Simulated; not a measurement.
# BiH3 (model cell, started as ReO3 type): phonons and vibrational spectra

Task: relax BiH3 (model cell, started as ReO3 type), then find its harmonic phonons.

Main program and level: unnamed code; DFT PBEsol, scalar-relativistic, plane waves, PAW.

The structure was built from a prototype and need not be the compound's stable phase.

## 1. Starting point

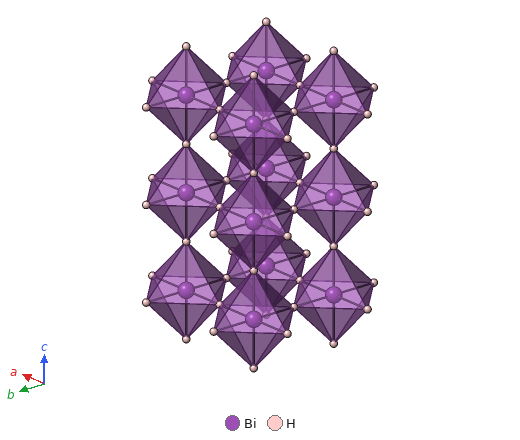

Start, viewed from a free direction; bismuth purple, hydrogen pink. 1×1×2 cells are drawn. Some periodic images of atoms are drawn too.

## 2. Relaxation

Harmonic phonons are second derivatives at a point where the forces vanish, and they are wanted at zero stress, so atoms and cell are relaxed first.

input.yaml reads:

```yaml
crystal:
  lattice:
    - [4.7142, 0.0, 0.0]
    - [0.0, 4.7142, 0.0]
    - [0.0, 0.0, 4.7142]
  atoms:
    - { symbol: Bi, position: [0.0, 0.0, 0.0] }
    - { symbol: H, position: [0.5, 0.0, 0.0] }
    - { symbol: H, position: [0.0, 0.5, 0.0] }
    - { symbol: H, position: [0.0, 0.0, 0.5] }
kpoints:
  mp_grid: { grid: [10, 10, 10] }
hamiltonian:
  xc: pbesol
scf:
  occupations: { method: gaussian, width: 0.1 }
output:
  forces: true
  stress: true
  eigenvalues: true
  write_density: true
  write_potential: true
  elf: true
  volumetric_format: npy
relax:
  adjacent_minimum: "off"
  f_tol: 0.005
  max_steps: 80
  cell: { stress_tol: 0.05 }
```

Started as:

```sh
> dft run input.yaml --threads 4 --pin off --max-ram 7168MiB --backend cpu --events-out ev --progress --plain --runs-dir out
```

Numbers of over 12 decimals in the logs are rounded to 6 here.

Log:

```text
Engine: dft, aarch64-unknown-linux-gnu
Pseudopotentials: kind: paw
Pseudopotential: Bi, paw, valence charge 15, recommended cutoff 420 eV (normal), Bi.paw
Pseudopotential: H, paw, valence charge 1, recommended cutoff 420 eV (normal), H.paw
Functional definition: PBEsol
  exchange = pbesol_x
  correlation = pbesol_c
Crystal: 4 atoms, lattice volume = 104.767 Å³
Basis set: ecut = 420 eV, 2103 PW (Γ), exchange–correlation on 64×64×64 points (8 copies of the dense FFT grid, shifted against one another)
Bands: 13, of which v1, the nominal top of the filled ones, is band 9 counted from 1 (8 counted from 0)
Symmetry: 48 space group operations
Space group: Pm-3m (ITA 221), of the structure as read, at distance tolerance 4.7e-5 Å
k-points: 56 of 1000
Non-local potential: Bi, projectors of the file, l = 0: 2, l = 1: 2, l = 2: 2, l = 3: 2
Non-local potential: H, projectors of the file, l = 0: 2, l = 1: 1
PAW form: soft (Blöchl's): semilocal exchange-correlation on the pseudo side does not see the compensation charge
PAW frozen core: Bi, regenerated for the run's functional, and the local potential with it (the file was generated under x = pbe(κ = 0.804, μ = 0.219515), c = pbe(β = 0.066725))
PAW one-centre angular grid: Bi, 590 points (default); XC on 64 Gauss nodes
PAW one-centre angular grid: H, 110 points (default); XC on 64 Gauss nodes
Initial density: superposition of atomic densities (neutral atoms: chi_scale 0, normalization atom), corrected by the library's trained network
Initial wavefunctions: pseudopotential atomic-orbital guess
Functional: x = pbesol(κ = 0.804, μ = 0.123457), c = pbesol(β = 0.046)
SCF iter   1: F=—  HF=-12286.092136 eV  |F-HF|=—  |Δ(HF+E_count)|=         —  Δρ=3.54e-3  dr2=9.77e-3  ethr=1.77e-3  ⟨swp⟩=6.4  Hψ=4666  notcnv=0
preconditioner: auto → Resta (q_TF=auto, 2.034 Å⁻¹)  ε∞=2.5  [insulator: Δε(μ)=0.128 eV  Ē_g=8.302 eV  σ=0.100 eV  W_gap=0.63  n_scr=18 (ndim 8)  ℏωp=10.3 eV  f_vac=0.284  D(μ)=0.23/eV (n_scr^D=0)  ε∞_Penn≈2.5]
SCF iter   2: F=—  HF=-12286.089066 eV  |F-HF|=—  |Δ(HF+E_count)|=   3.07e-3  Δρ=1.23e-3  dr2=1.48e-3  ethr=5.43e-5  ⟨swp⟩=1.3  Hψ=1208  notcnv=0
SCF iter   3: F=—  HF=-12286.088648 eV  |F-HF|=—  |Δ(HF+E_count)|=   4.18e-4  Δρ=3.37e-4  dr2=1.46e-4  ethr=8.20e-6  ⟨swp⟩=2.2  Hψ=1138  notcnv=0
SCF iter   4: F=—  HF=-12286.088636 eV  |F-HF|=—  |Δ(HF+E_count)|=   1.28e-5  Δρ=8.29e-5  dr2=2.38e-5  ethr=8.09e-7  ⟨swp⟩=2.0  Hψ=870  notcnv=0
SCF iter   5: F=—  HF=-12286.088619 eV  |F-HF|=—  |Δ(HF+E_count)|=   1.72e-5  Δρ=3.35e-5  dr2=1.54e-6  ethr=1.32e-7  ⟨swp⟩=2.0  Hψ=887  notcnv=0
SCF iter   6: F=-12286.088622 eV  HF=-12286.088622 eV  |F-HF|=2.48e-8  |Δ(HF+E_count)|=   3.32e-6  Δρ=5.48e-6  dr2=5.72e-8  ethr=5.56e-10  ⟨swp⟩=9.7  Hψ=6221  notcnv=0
SCF 1 converged in 6 iterations: F = -12286.088622 eV  dr2 = 5.72e-8
  greatest PAW one-centre occupation: 0.989 electrons in one spin orbital (limit 2), on the Bi atom at site 0 (counted from 0), in its partial waves of l = 2
relax step   1: F+E_penalty+E_count = -12286.08862187 eV  Δ(F+E_penalty+E_count) = +0.000e0 eV  max|allowed force component| = 1.030e-30 eV/Å  Δτ_max = 0.0000 Å  P = -6.801 GPa  Ω = 104.767 Å³  (6 SCF iters, dr2 threshold 1.00e-7 eV, accepted)
Crystal: 4 atoms, lattice volume = 90.180 Å³
Basis set: ecut = 420 eV, 1791 PW (Γ), exchange–correlation on 64×64×64 points (8 copies of the dense FFT grid, shifted against one another)
Initial density: handed on by an earlier stage of this run
Initial wavefunctions: those handed on with the density
iter 1 solved again at ethr=2.04e-4 eV; its pass at ethr=3.10e-3 eV (dr2=3.66e-2 eV) is discarded
SCF iter   1: F=—  HF=-12286.667736 eV  |F-HF|=—  |Δ(HF+E_count)|=         —  Δρ=5.79e-3  dr2=3.56e-2  ethr=2.04e-4  ⟨swp⟩=1.0  Hψ=5605  notcnv=0
preconditioner: auto → none  [metal: Δε(μ)=0.060 eV  Ē_g=8.894 eV  σ=0.100 eV  W_gap=0.31  n_scr=18 (ndim 8)  ℏωp=11.1 eV  f_vac=0.219  D(μ)=0.48/eV (n_scr^D=0)]
SCF iter   2: F=—  HF=-12286.660128 eV  |F-HF|=—  |Δ(HF+E_count)|=   7.61e-3  Δρ=1.56e-3  dr2=3.87e-3  ethr=1.98e-4  ⟨swp⟩=1.4  Hψ=757  notcnv=0
SCF iter   3: F=—  HF=-12286.659640 eV  |F-HF|=—  |Δ(HF+E_count)|=   4.88e-4  Δρ=3.86e-4  dr2=1.86e-4  ethr=2.15e-5  ⟨swp⟩=2.1  Hψ=902  notcnv=0
SCF iter   4: F=—  HF=-12286.659641 eV  |F-HF|=—  |Δ(HF+E_count)|=   5.32e-7  Δρ=9.37e-5  dr2=5.77e-6  ethr=1.03e-6  ⟨swp⟩=3.0  Hψ=1255  notcnv=0
SCF iter   5: F=-12286.659646 eV  HF=-12286.659646 eV  |F-HF|=4.63e-7  |Δ(HF+E_count)|=   5.07e-6  Δρ=2.58e-5  dr2=3.15e-7  ethr=2.22e-9  ⟨swp⟩=13.9  Hψ=7178  notcnv=0
SCF 2 converged in 5 iterations: F = -12286.659646 eV  dr2 = 3.15e-7
  Residual-converged pass: ⟨swp⟩=1.1  Hψ=956  notcnv=0  max |occ|·‖R‖ = 7.0e-9 eV (tolerance 1.0e-8 eV)  dr2=3.15e-7  dr2_onsite=1.01e-8  max |Δocc| = 2.7e-9
relax step   2: F+E_penalty+E_count = -12286.65964646 eV  Δ(F+E_penalty+E_count) = -5.710e-1 eV  max|allowed force component| = 1.574e-31 eV/Å  Δτ_max = 0.0000 Å  P = -5.398 GPa  Ω = 90.180 Å³  energy of the carried Pulay correction = +4.829e-3 eV  (5 SCF iters, dr2 threshold 4.00e-7 eV, accepted)
Crystal: 4 atoms, lattice volume = 77.013 Å³
Basis set: ecut = 420 eV, 1503 PW (Γ), exchange–correlation on 64×64×64 points (8 copies of the dense FFT grid, shifted against one another)
iter 1 solved again at ethr=2.48e-4 eV; its pass at ethr=3.10e-3 eV (dr2=4.47e-2 eV) is discarded
SCF iter   1: F=—  HF=-12287.004287 eV  |F-HF|=—  |Δ(HF+E_count)|=         —  Δρ=6.92e-3  dr2=4.41e-2  ethr=2.48e-4  ⟨swp⟩=1.0  Hψ=5600  notcnv=0
preconditioner: auto → none  [metal: Δε(μ)=0.064 eV  Ē_g=9.490 eV  σ=0.100 eV  W_gap=0.33  n_scr=18 (ndim 8)  ℏωp=12.0 eV  f_vac=0.181  D(μ)=0.58/eV (n_scr^D=0)]
SCF iter   2: F=—  HF=-12286.994301 eV  |F-HF|=—  |Δ(HF+E_count)|=   9.99e-3  Δρ=2.12e-3  dr2=5.60e-3  ethr=2.45e-4  ⟨swp⟩=1.1  Hψ=744  notcnv=0
SCF iter   3: F=—  HF=-12286.993479 eV  |F-HF|=—  |Δ(HF+E_count)|=   8.22e-4  Δρ=3.05e-4  dr2=1.02e-4  ethr=3.11e-5  ⟨swp⟩=2.1  Hψ=881  notcnv=0
SCF iter   4: F=—  HF=-12286.993540 eV  |F-HF|=—  |Δ(HF+E_count)|=   6.05e-5  Δρ=9.97e-5  dr2=5.17e-6  ethr=5.64e-7  ⟨swp⟩=2.8  Hψ=1255  notcnv=0
SCF iter   5: F=-12286.993544 eV  HF=-12286.993543 eV  |F-HF|=4.47e-7  |Δ(HF+E_count)|=   3.90e-6  Δρ=2.56e-5  dr2=3.05e-7  ethr=2.22e-9  ⟨swp⟩=13.8  Hψ=7284  notcnv=0
SCF 3 converged in 5 iterations: F = -12286.993544 eV  dr2 = 3.05e-7
  Residual-converged pass: ⟨swp⟩=1.2  Hψ=969  notcnv=0  max |occ|·‖R‖ = 7.1e-9 eV (tolerance 1.0e-8 eV)  dr2=3.05e-7  dr2_onsite=3.79e-9  max |Δocc| = 6.8e-14
relax step   3: F+E_penalty+E_count = -12286.99354394 eV  Δ(F+E_penalty+E_count) = -3.339e-1 eV  max|allowed force component| = 1.753e-31 eV/Å  Δτ_max = 0.0000 Å  P = -2.115 GPa  Ω = 77.013 Å³  energy of the carried Pulay correction = +9.855e-3 eV  (5 SCF iters, dr2 threshold 4.00e-7 eV, accepted)
[...]
relax step   4: F+E_penalty+E_count = -12287.02328935 eV  Δ(F+E_penalty+E_count) = -2.975e-2 eV  max|allowed force component| = 1.276e-31 eV/Å  Δτ_max = 0.0000 Å  P = +1.045 GPa  Ω = 70.412 Å³  energy of the carried Pulay correction = +1.266e-2 eV  (5 SCF iters, dr2 threshold 4.00e-7 eV, accepted)
[...]
relax step   5: F+E_penalty+E_count = -12287.02847005 eV  Δ(F+E_penalty+E_count) = -5.181e-3 eV  max|allowed force component| = 1.570e-31 eV/Å  Δτ_max = 0.0000 Å  P = +0.042 GPa  Ω = 72.202 Å³  energy of the carried Pulay correction = +1.188e-2 eV  (4 SCF iters, dr2 threshold 4.00e-7 eV, accepted)
Basis set: ecut = 420 eV, 1365 PW (Γ), exchange–correlation on 60×60×60 points (8 copies of the dense FFT grid, shifted against one another)
Initial wavefunctions: pseudopotential atomic-orbital guess (no wavefunctions were taken with the density)
iter 1 solved again at ethr=3.57e-7 eV; its pass at ethr=3.10e-3 eV (dr2=6.43e-5 eV) is discarded
SCF iter   1: F=—  HF=-12287.022321 eV  |F-HF|=—  |Δ(HF+E_count)|=         —  Δρ=4.16e-4  dr2=1.44e-5  ethr=3.57e-7  ⟨swp⟩=3.3  Hψ=6354  notcnv=0
preconditioner: auto → none  [metal: Δε(μ)=0.073 eV  Ē_g=9.719 eV  σ=0.100 eV  W_gap=0.39  n_scr=18 (ndim 8)  ℏωp=12.4 eV  f_vac=0.202  D(μ)=0.51/eV (n_scr^D=0)]
SCF iter   2: F=—  HF=-12287.022372 eV  |F-HF|=—  |Δ(HF+E_count)|=   5.13e-5  Δρ=2.03e-4  dr2=2.98e-6  ethr=7.97e-8  ⟨swp⟩=2.8  Hψ=1264  notcnv=0
SCF iter   3: F=—  HF=-12287.022396 eV  |F-HF|=—  |Δ(HF+E_count)|=   2.38e-5  Δρ=2.70e-5  dr2=1.24e-7  ethr=1.65e-8  ⟨swp⟩=2.0  Hψ=955  notcnv=0
SCF iter   4: F=—  HF=-12287.022391 eV  |F-HF|=—  |Δ(HF+E_count)|=   5.25e-6  Δρ=3.14e-6  dr2=1.94e-9  ethr=6.88e-10  ⟨swp⟩=2.0  Hψ=1235  notcnv=0
SCF iter   5: F=-12287.022391 eV  HF=-12287.022391 eV  |F-HF|=3.09e-11  |Δ(HF+E_count)|=   4.84e-9  Δρ=2.39e-7  dr2=2.86e-11  ethr=1.00e-12  ⟨swp⟩=6.0  Hψ=4133  notcnv=0
SCF 6 converged in 5 iterations: F = -12287.022391 eV  dr2 = 2.86e-11
relax step   6: F+E_penalty+E_count = -12287.02239052 eV  Δ(F+E_penalty+E_count) = +6.080e-3 eV  max|allowed force component| = 2.179e-31 eV/Å  Δτ_max = 0.0000 Å  P = -0.008 GPa  Ω = 72.202 Å³  stress off target by 7.60e-3 GPa  SCF on the basis re-selected at this cell (its energy is not comparable with the rows above)  (5 SCF iters)
basis re-selected at this cell: Δ(F+E_penalty+E_count) = +6.080e-3 eV, ΔP = -0.050 GPa vs the last step (what re-selecting the basis moved, of the pressure what is left beyond the Pulay correction that the steps carried, after the strain that the cell walked since its last selection, with what the two solves' SCF thresholds leave and, on support functions, any second-order correction that the steps lacked; it is no measure of the basis error at this ecutwfc). The dense FFT grid was sized anew with the basis: this SCF ran on 30×30×30 points, the steps before it on 32×32×32, so part of this shift can come from that change (see relax.cell in the input reference). [rest of the remark cut]
SCF converged after 5 iterations
Free energy (F): -12287.022391 eV
Harris-Foulkes:  -12287.022391 eV  (|F-HF|=3.09e-11)
Internal energy: -12287.019825 eV  (E = F + TS)
E sigma→0 (E₀):  -12287.021108 eV
Entropy (-TS):   -0.002566 eV (-0.641 meV/atom)
Fermi energy:    3.577194 eV
--- Per-component energies (eV) ---
  E_band       = -211.817452
  E_kinetic    = 339.758246
  E_local      = -2083.701051  (includes V_loc(G=0)·N_el)
  E_nonlocal   = 567.243586
  E_hartree    = 715.303836
  E_xc         = -175.090335
  E_vxc        = -176.381065  (∫ρ·V_xc dr)
  E_paw        = -10511.126246  (= ΣΔE_a)
  E_vpaw       = -289.341328  (= ΣTr[D̂ρ^β])
  E_aug_tail   = -0.003742  (compensation charges beyond the density's cutoff)
  E_ewald      = -1139.493871
  E_core_change = 0.089752  (= ΣΔE_core)
  E_smearing   = -0.002566  (= −TS)
  E_closure    = 0.000000  (closes the sum)
  Σ components = -12287.022391   (vs F -12287.022391, Δ=0.00e0)
--- Forces (eV/Å), atoms counted from 1 ---
  atom   1  Bi     0.00000000    -0.00000000     0.00000000
  atom   2  H      0.00000000     0.00000000    -0.00000000
  atom   3  H      0.00000000     0.00000000     0.00000000
  atom   4  H     -0.00000000     0.00000000    -0.00000000
  max |Σ_I F_I| component: 3.12e-31 eV/Å
--- Stress (GPa, compression-positive) ---
       -0.007603       0.000000      -0.000000
        0.000000      -0.007603      -0.000000
       -0.000000      -0.000000      -0.007603
  P = ⅓ Tr σ = -0.0076 GPa (-0.076 kbar)
--- Band table (eV; the first three rows and the last of 56) ---
  k-point 0: bands = [... 5 lower, -8.9720, 1.7240, 1.7240, 3.4645, 3.4645, 3.4645, 4.8015, 10.9147]
  k-point 1: bands = [... 5 lower, -8.9228, 0.9300, 1.7384, 3.5070, 3.5070, 3.6255, 5.6496, 10.5892]
  k-point 2: bands = [... 5 lower, -8.7854, -0.3277, 1.7770, 3.6227, 3.6227, 3.8067, 7.3030, 9.9443]
  k-point 55: bands = [... 5 lower, -6.8664, -1.8891, -1.8891, -1.8891, 7.4157, 7.4157, 7.4157, 9.8734]
--- Relaxed structure (5 steps of the walk, 5 accepted, 1 SCFs on fresh bases) ---
  F+E_penalty+E_count = -12287.02239052 eV   max|allowed force component| = 2.179e-31 eV/Å   (the final SCF, on the basis selected at the relaxed cell)
  cell:  # Å, volume = 72.2022 Å³
    - [4.164059, 0, 0]
    - [0, 4.164059, 0]
    - [0, 0, 4.164059]
  atoms:
    - { symbol: Bi, position: [0, 0, 0] }
    - { symbol: H, position: [0.5, 0, 0] }
    - { symbol: H, position: [0, 0.5, 0] }
    - { symbol: H, position: [0, 0, 0.5] }
```

It took 7.7 s on 4 threads of Arm Neoverse V2, shared host; peak memory 0.42 GiB.

Relaxation path:

```tsv
step	energy less that of the first step (eV)	largest force component (eV/Å)	pressure (GPa)	volume (Å³)
1	0.0000	0.0000	-6.80	104.77
2	-0.5710	0.0000	-5.40	90.18
3	-0.9049	0.0000	-2.12	77.01
4	-0.9347	0.0000	1.05	70.41
5	-0.9398	0.0000	0.04	72.20
6*	-0.9338	0.0000	-0.01	72.20
```

Relaxation steps marked * repeat the geometry before them on a plane-wave basis chosen anew for their cell, so energy and pressure can jump there.

The run keeps the 48 symmetry operations that it works with, so distortions that break them were not tested.

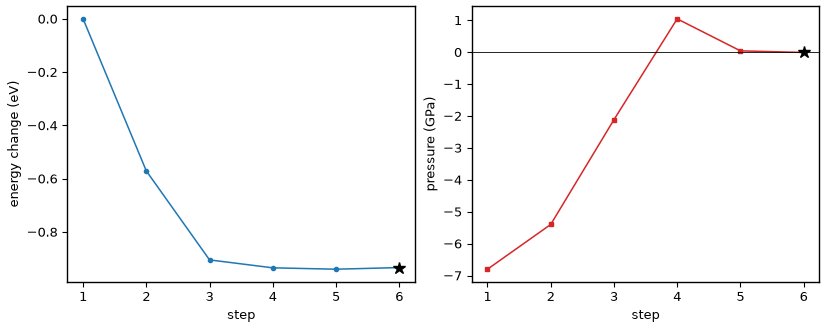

Energy and pressure along the relaxation. Stars mark steps on a basis chosen anew.

```tsv
conventional cell, symmetrised	before	after	change
a (Å)	4.714	4.164	-11.7 %
b (Å)	4.714	4.164	-11.7 %
c (Å)	4.714	4.164	-11.7 %
volume (Å³/atom)	26.19	18.05	-31.1 %
```

Final coordinates:

```xyz
4
Lattice="4.1641 0.0000 0.0000 0.0000 4.1641 0.0000 0.0000 0.0000 4.1641" Properties=species:S:1:pos:R:3 pbc="T T T"
Bi    0.0000    0.0000    0.0000
H     2.0820    0.0000    0.0000
H     0.0000    2.0820    0.0000
H     0.0000    0.0000    2.0820
```

This step gave:

* pressure: -0.007603 GPa
* volume per atom: 18.05 Å³
* gap on the k-mesh: 0 eV

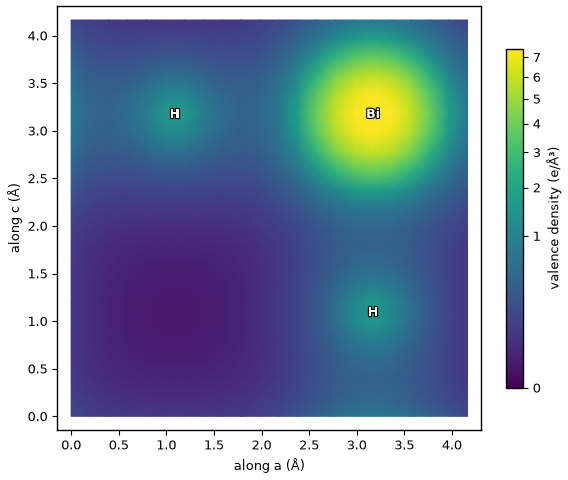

Valence density in the ac plane at fractional y = 1.000, with atoms of Bi and H within 0.2 Å of it. It is the smooth field of the valence electrons, not physical close to the nuclei. The map starts off the cell's origin, so that atoms lie inside it. The colour scale is stretched toward low values.

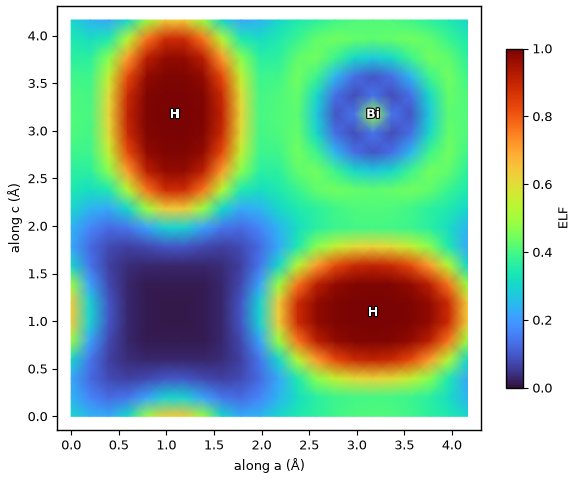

ELF in the ac plane at fractional y = 1.000, with atoms of Bi and H within 0.2 Å of it. It is the smooth field of the valence electrons, not physical close to the nuclei. The map starts off the cell's origin, so that atoms lie inside it.

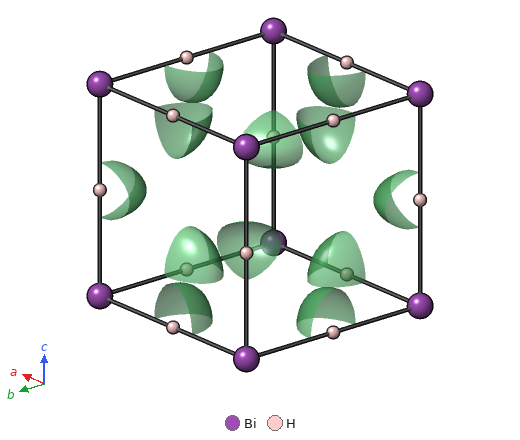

Surface of ELF = 0.85.

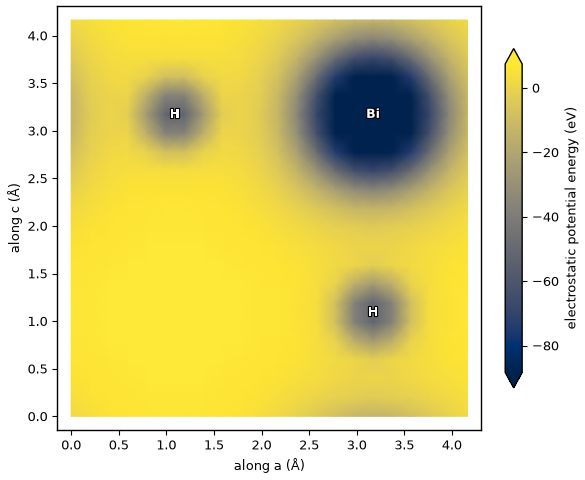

Electrostatic potential energy in the ac plane at fractional y = 1.000, with atoms of Bi and H within 0.2 Å of it. With pseudopotentials it is smooth inside the atoms' cores, unlike the true potential. The map starts off the cell's origin, so that atoms lie inside it.

In this step the volume went from 26.19 to 18.05 Å³/atom.

## 3. Relaxation

The relaxation is repeated from its end on the same settings, as a check that it has come to rest.

input.yaml, the sections that differ from step 2:

```yaml
crystal:
  lattice:
    - [4.1640590685, 0.0, 0.0]
    - [0.0, 4.1640590685, 0.0]
    - [0.0, 0.0, 4.1640590685]
  atoms:
    - { symbol: Bi, position: [0.0, 0.0, 0.0] }
    - { symbol: H, position: [0.5, 0.0, 0.0] }
    - { symbol: H, position: [0.0, 0.5, 0.0] }
    - { symbol: H, position: [0.0, 0.0, 0.5] }
output:
  forces: true
  stress: true
  eigenvalues: true
# kpoints, hamiltonian, scf, relax: as in step 2
```

Log:

```text
[...]
Crystal: 4 atoms, lattice volume = 72.202 Å³
Basis set: ecut = 420 eV, 1365 PW (Γ), exchange–correlation on 60×60×60 points (8 copies of the dense FFT grid, shifted against one another)
Bands: 13, of which v1, the nominal top of the filled ones, is band 9 counted from 1 (8 counted from 0)
Symmetry: 48 space group operations
[...]
k-points: 56 of 1000
[...]
--- Relaxed structure (1 steps of the walk, 1 accepted, 1 SCFs on fresh bases) ---
[...]
cell:  # Å, volume = 72.2022 Å³
    - [4.1640590685, 0.0, 0.0]
    - [0.0, 4.1640590685, 0.0]
    - [0.0, 0.0, 4.1640590685]
  atoms:
    - { symbol: Bi, position: [0.0, 0.0, 0.0] }
    - { symbol: H, position: [0.5, 0.0, 0.0] }
    - { symbol: H, position: [0.0, 0.5, 0.0] }
    - { symbol: H, position: [0.0, 0.0, 0.5] }
[key lines of the parts left out:]
SCF converged after 4 iterations
Free energy (F): -12287.022391 eV
Fermi energy:    3.577190 eV
P = ⅓ Tr σ = -0.0076 GPa (-0.076 kbar)
```

Wall time 2 s (4 threads); peak memory 0.37 GiB.

Little changed from the start: no atom moved by 0.005 Å and no cell edge by 0.1 %.

Numbers from this step:

```yaml
pressure: -0.007600 GPa
```

In this step the volume went from 18.05 to 18.05 Å³/atom.

## 4. Tight relaxation

Phonons need a cell at rest on their own settings, so the relaxation is repeated with tight tolerances on forces and stress, using the mesh and the filling of the phonon run that follows.

input.yaml, the sections that differ from step 3:

```yaml
kpoints:
  mp_grid: { grid: [12, 12, 12] }
scf:
  occupations: { method: methfessel_paxton, width: 0.2 }
relax:
  adjacent_minimum: "off"
  f_tol: 0.001
  max_steps: 60
  cell: { stress_tol: 0.01 }
# crystal, hamiltonian, output: as in step 3
```

Log:

```text
[...]
Crystal: 4 atoms, lattice volume = 72.202 Å³
Basis set: ecut = 420 eV, 1365 PW (Γ), exchange–correlation on 60×60×60 points (8 copies of the dense FFT grid, shifted against one another)
Bands: 13, of which v1, the nominal top of the filled ones, is band 9 counted from 1 (8 counted from 0)
Symmetry: 48 space group operations
[...]
k-points: 84 of 1728
[...]
k-point 83: bands = [... 5 lower, -6.8535, -1.8865, -1.8865, -1.8865, 7.4214, 7.4214, 7.4214, 9.8784]
--- Relaxed structure (3 steps of the walk, 3 accepted, 1 SCFs on fresh bases) ---
[...]
cell:  # Å, volume = 72.1381 Å³
    - [4.162826, 0, 0]
    - [0, 4.162826, 0.0]
    - [0, 0.0, 4.162826]
  atoms:
    - { symbol: Bi, position: [0, 0, 0] }
    - { symbol: H, position: [0.5, 0, 0] }
    - { symbol: H, position: [0, 0.5, 0] }
    - { symbol: H, position: [0, 0, 0.5] }
[key lines of the parts left out:]
SCF converged after 4 iterations
Free energy (F): -12287.040084 eV
Fermi energy:    3.561859 eV
P = ⅓ Tr σ = -0.0002 GPa (-0.002 kbar)
```

Elapsed: 4.9 s, on 4 threads; peak memory 0.4 GiB.

Little changed from the start: no atom moved by 0.005 Å and no cell edge by 0.1 %.

This step gave:

* pressure: -2.30e-4 GPa
* volume per atom: 18.03 Å³

The forces vanish by symmetry and the pressure is 0.000 GPa, within the tolerances set. The cell now holds 18.03 Å³/atom.

[end of part 1 of 2]

[Logs are printed without paths, hosts, clocks, repeated set-up lines and the standing remarks that a program may print on its own settings, such as how far it seeks lower states.]

[Hosts, paths, dates, database ids (printed as entryN), source tags and the programs' standing remarks are cut or masked in the printed files.]
